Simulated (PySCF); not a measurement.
**NMR shielding calculation, with input and output: C₅H₆ClN**

System: C₅H₆ClN.
Method: GIAO PBE0/pcSseg-1 NMR shielding, non-relativistic, gas phase (PySCF 2.14.0).

The geometry comes from this level: GFN2-xTB. Figures and captions count atoms from 1; the log counts them from 0 in places.

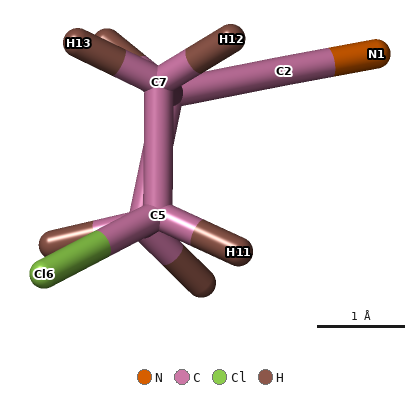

*The structure as given in the input (stick view, seen at a tilt; atoms are numbered from 1 in the order of the input).*

Bond lengths as drawn: C–C 1.44 to 1.55 Å, C–Cl 1.78 Å, C–H 1.09 Å and C–N 1.14 Å.

### The input
```
{"job": {"xc": "PBE0", "basis": "pcSseg-1", "kind": "nmr", "pop": false}, "charge": 0, "multiplicity": 1}
N      2.850715    -0.926214     0.460532
C      1.942522    -0.348440     0.075028
C      0.787234     0.363736    -0.394809
C     -0.334206    -0.569629    -0.909949
C     -1.111188    -0.314111     0.385864
Cl    -2.812415     0.158268     0.179646
C     -0.149042     0.822031     0.748701
H      1.106563     1.145382    -1.086598
H     -0.049372    -1.603461    -1.094075
H     -0.835266    -0.169571    -1.787969
H     -1.096596    -1.149434     1.085166
H      0.268816     0.784814     1.752656
H     -0.572152     1.807115     0.568080
```

The first line tells a small driver script what to run in PySCF; the rest is the geometry in Å.

Run on 1 CPU thread, shared host.

Command:
```bash
OMP_NUM_THREADS=1 python <driver script> task.json out
```

### Output
```
coarse grid: 11840 points
cycle   1  E = -708.4632309855  dE =  9.959e-01  |g| = 4.519e-01  |ddm| = 3.361e+00
cycle   2  E = -708.3306184452  dE =  1.326e-01  |g| = 9.129e-01  |ddm| = 1.201e+00
cycle   3  E = -708.5128585644  dE = -1.822e-01  |g| = 1.164e-01  |ddm| = 7.620e-01
cycle   4  E = -708.5157085629  dE = -2.850e-03  |g| = 3.976e-02  |ddm| = 1.138e-01
cycle   5  E = -708.5160328933  dE = -3.243e-04  |g| = 1.035e-02  |ddm| = 3.668e-02
cycle   6  E = -708.5160580680  dE = -2.517e-05  |g| = 2.020e-03  |ddm| = 1.078e-02
cycle   7  E = -708.5160587707  dE = -7.027e-07  |g| = 9.920e-04  |ddm| = 2.712e-03
final grid: 111016 points
cycle   8  E = -708.5575780054  dE = -3.173e-05  |g| = 8.245e-03  |ddm| = 2.728e-02
cycle   9  E = -708.5575661128  dE =  1.189e-05  |g| = 1.069e-02  |ddm| = 1.634e-02
cycle  10  E = -708.5575942208  dE = -2.811e-05  |g| = 1.467e-03  |ddm| = 9.975e-03
cycle  11  E = -708.5575945663  dE = -3.456e-07  |g| = 6.961e-04  |ddm| = 1.623e-03
cycle  12  E = -708.5575946636  dE = -9.725e-08  |g| = 1.365e-04  |ddm| = 4.986e-04
cycle  13  E = -708.5575946676  dE = -3.994e-09  |g| = 3.570e-05  |ddm| = 1.242e-04
cycle  14  E = -708.5575946678  dE = -2.788e-10  |g| = 8.359e-06  |ddm| = 3.307e-05
```

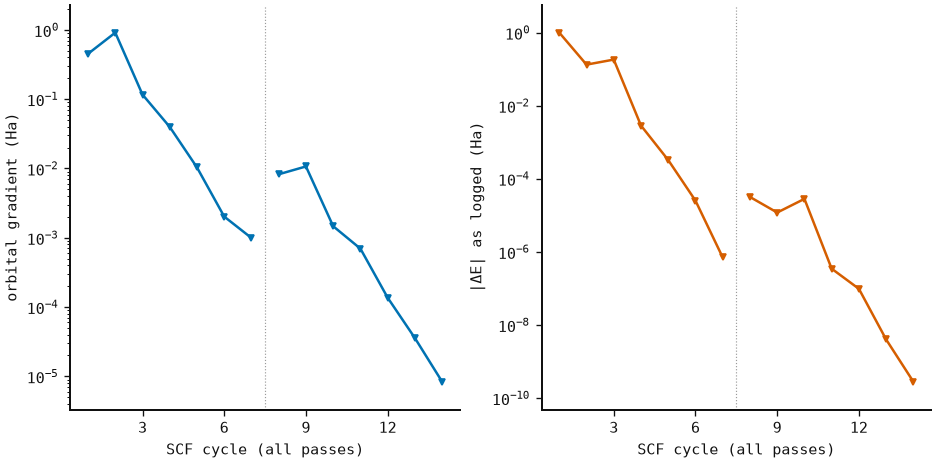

*Convergence of the self-consistent field: orbital gradient and size of the energy change against the SCF cycle. The dotted line marks the change from a coarse to the final integration grid.*

The first 7 cycles use a coarse grid, the final grid takes over at cycle 8, and the field converges after 14 cycles in all.

```
converged SCF energy = -708.5575946678

GIAO shielding tensors (ppm)
atom      isotropic    diamagn.    paramagn.     s11        s22        s33       span
  0 N      -33.429     339.819    -373.248   -198.048   -184.343    282.104    480.152
  1 C       59.488     259.649    -200.161    -61.692    -54.969    295.126    356.818
  2 C      171.195     250.641     -79.446    162.457    174.788    176.339     13.882
  3 C      146.012     246.872    -100.860    126.726    134.680    176.631     49.906
  4 C      131.540     246.817    -115.277    100.434    131.675    162.512     62.078
  5 Cl     741.769    1145.692    -403.923    560.975    630.766   1033.565    472.590
  6 C      145.975     246.871    -100.896    126.694    134.624    176.607     49.913
  7 H       28.861      28.723       0.138     23.392     28.489     34.702     11.309
  8 H       28.824      29.449      -0.625     25.410     27.343     33.719      8.308
  9 H       29.080      29.396      -0.317     25.573     28.910     32.757      7.184
 10 H       27.068      29.124      -2.056     21.789     27.807     31.607      9.818
 11 H       28.822      29.455      -0.632     25.408     27.346     33.713      8.306
 12 H       29.077      29.397      -0.320     25.571     28.908     32.752      7.181
```

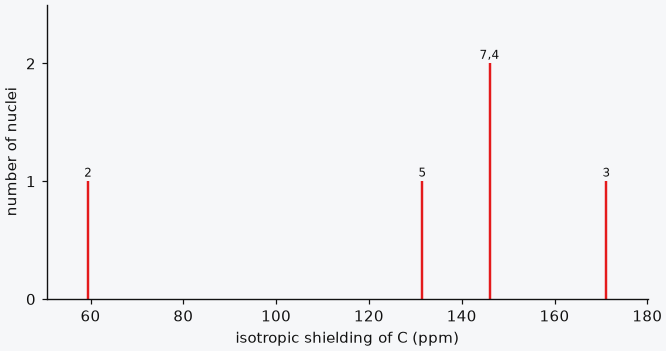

*Isotropic shieldings of the carbon nuclei in this fixed geometry, labelled by atom number; shielding grows to the right, so chemical shift grows to the left.*

The least shielded is C2 (59.5 ppm), the most shielded C3 (171.2 ppm).

### Summary

| quantity | value |
| --- | --- |
| outcome | converged |
| total energy | −708.557595 hartree |
| HOMO | −8.66 eV |
| LUMO | 0.02 eV |
| dipole moment | 2.31 D |
| isotropic shielding, N | −33.4 ppm |
| isotropic shielding, C | 59.5 to 171.2 ppm |
| isotropic shielding, Cl | 741.8 ppm |
| isotropic shielding, H | 27.1 to 29.1 ppm |
| wall time | 11 s |
| peak memory | 0.72 GiB |

Hardware: one thread of AMD EPYC 9B14. The machine was shared with other jobs.
